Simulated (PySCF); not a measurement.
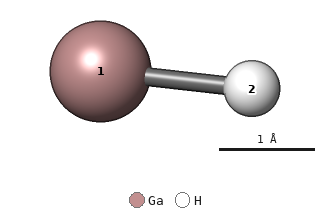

*The starting structure (ball-and-stick view, seen at a tilt; atoms are numbered from 1 in the order of the input). Sticks mark near contacts.*

Bond lengths as drawn: Ga–H 1.69 Å.

**GaH: geometry relaxation**

The run: geometry relaxation of GaH. Method and program: RKS PBE0-D4/def2-TZVP, density fitting (PySCF 2.14.0).

## Input
```python
import json, numpy as np
from pyscf import gto, scf, dft, mp, cc
EV, BOHR = 27.211386245988, 0.529177210903
mol = gto.M(atom="""
Ga -0.705915 -0.314409 1.868111
H -1.971524 0.116370 0.832098
""", basis="def2-tzvp", charge=0, spin=0, max_memory=8670, verbose=0)
def mean_field(mol, dm=None):
    mf = dft.RKS(mol, xc="pbe0").density_fit()
    mf.conv_tol = 1e-9; mf.grids.level = 4
    mf.kernel(dm0=dm)
    if not mf.converged: mf = mf.newton().run(mf.mo_coeff, mf.mo_occ)
    assert mf.converged
    return mf
def d4(mol):
    from pyscf.dispersion.dftd4 import DFTD4Dispersion
    real = gto.M(atom=[(mol.atom_pure_symbol(i), mol.atom_coord(i)) for i in range(2)], unit='B', charge=mol.charge, spin=None, basis='def2-svp', verbose=0)
    r = DFTD4Dispersion(real, xc="pbe0", atm=True).get_dispersion(grad=True); return r["energy"], r["gradient"]
def energy_and_gradient(mol, dm=None):
    mf = mean_field(mol, dm); e, g = d4(mol)
    return mf, (mf.e_tot + e) * EV, (mf.nuc_grad_method().kernel()[:2] + g) * EV / BOHR
out = {}
# rational-function steps on a BFGS-updated Hessian; the first Hessian (eV/A^2) comes from GFN2-xTB
H = np.load("h0.npy"); x = mol.atom_coords(unit="A").ravel(); dm = old = None; trust = 0.2; steps = []
for it in range(90):
    mol.set_geom_(x.reshape(-1, 3), unit="A"); mf, e, g = energy_and_gradient(mol, dm); g = g.ravel(); dm = mf.make_rdm1()
    print(f"relax step {it + 1}: E = {e:.6f} eV, largest force component {abs(g).max():.4f} eV/A", flush=True); steps.append([e, x.reshape(-1, 3).tolist(), (-g).reshape(-1, 3).tolist()])
    if abs(g).max() < 0.008: out['converged'] = True; break
    if old is not None:
        s, z = x - old[0], g - old[1]
        if s @ z > 1e-8: H = H + np.outer(z, z) / (s @ z) - np.outer(H @ s, H @ s) / (s @ H @ s)
        trust = max(0.03, trust / 2) if e > old[2] + 1e-4 else min(0.35, trust * 1.3)
    w, V = np.linalg.eigh(H); w = np.maximum(abs(w), 0.08); f = V.T @ g; M = np.diag(np.append(w, 0.0)); M[-1, :-1] = M[:-1, -1] = f
    dx = V @ (-f / (w - np.linalg.eigvalsh(M)[0])); big = np.linalg.norm(dx.reshape(-1, 3), axis=1).max(); dx *= min(1, trust / big)
    old = (x, g, e); x = x + dx
out.update(energy=e, forces=steps[-1][2], positions=steps[-1][1], steps=steps)
out['s2'] = mf.spin_square()[0]; out['nelec'] = mol.nelec
print(f"Total energy {out['energy']:.6f} eV, <S^2> {out['s2']:.4f}")
json.dump(out, open("out.json", "w"), default=float)
```

Hardware: 4 threads of Arm Neoverse V2, 23 GiB of memory available, shared host.

Launch command:
```bash
OMP_NUM_THREADS=4 python run.py
```

## Output
```
relax step 1: E = -52386.233445 eV, largest force component 0.0663 eV/A
relax step 2: E = -52386.233838 eV, largest force component 0.0202 eV/A
relax step 3: E = -52386.233877 eV, largest force component 0.0004 eV/A
```

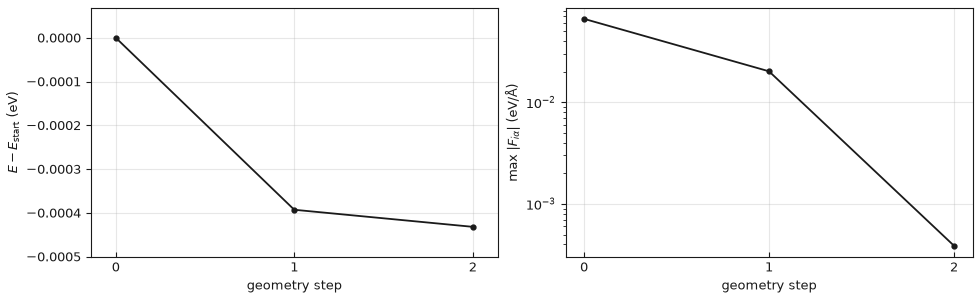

*Progress of the relaxation, step by step (the first geometry is step 0 here and step 1 in the log).*

The largest moves after the best rigid fit, 0.005 Å, are those of Ga1 and H2. Largest moves by element: Ga 0.005 Å, H 0.005 Å. Among the contacts that change: Ga1–H2 1.691 → 1.682 Å. Over 2 geometry steps the energy falls by next to nothing (0.0 eV). The largest force component goes from 0.066 to 0.00039 eV/Å. (Atoms are counted from 1 in the order of the input.)

```
Total energy -52386.233877 eV, <S^2> 0.0000
```

## Trajectory as extended XYZ (Å, eV, eV/Å), 3 frames, from step=1 to step=3
```
2
Properties=species:S:1:pos:R:3:forces:R:3 step=1 energy=-52386.23344
Ga   -0.7059   -0.3144    1.8681   -0.0663   0.0226  -0.0543
H    -1.9715    0.1164    0.8321    0.0663  -0.0226   0.0543
2
Properties=species:S:1:pos:R:3:forces:R:3 step=2 energy=-52386.23384
Ga   -0.7106   -0.3129    1.8642    0.0202  -0.0069   0.0165
H    -1.9668    0.1147    0.8358   -0.0202   0.0069  -0.0165
2
Properties=species:S:1:pos:R:3:forces:R:3 step=3 energy=-52386.23388
Ga   -0.7095   -0.3133    1.8650   -0.0004   0.0001  -0.0003
H    -1.9679    0.1150    0.8349    0.0004  -0.0001   0.0003
```

## Key numbers

| quantity | value |
| --- | --- |
| outcome | converged |
| total energy | −52386.2339 eV |
| largest force (length of the vector) at the end | 0.001 eV/Å |
| wall time | 2.3 s (CPU time 5.7 s) |
| peak memory | 0.42 GiB |
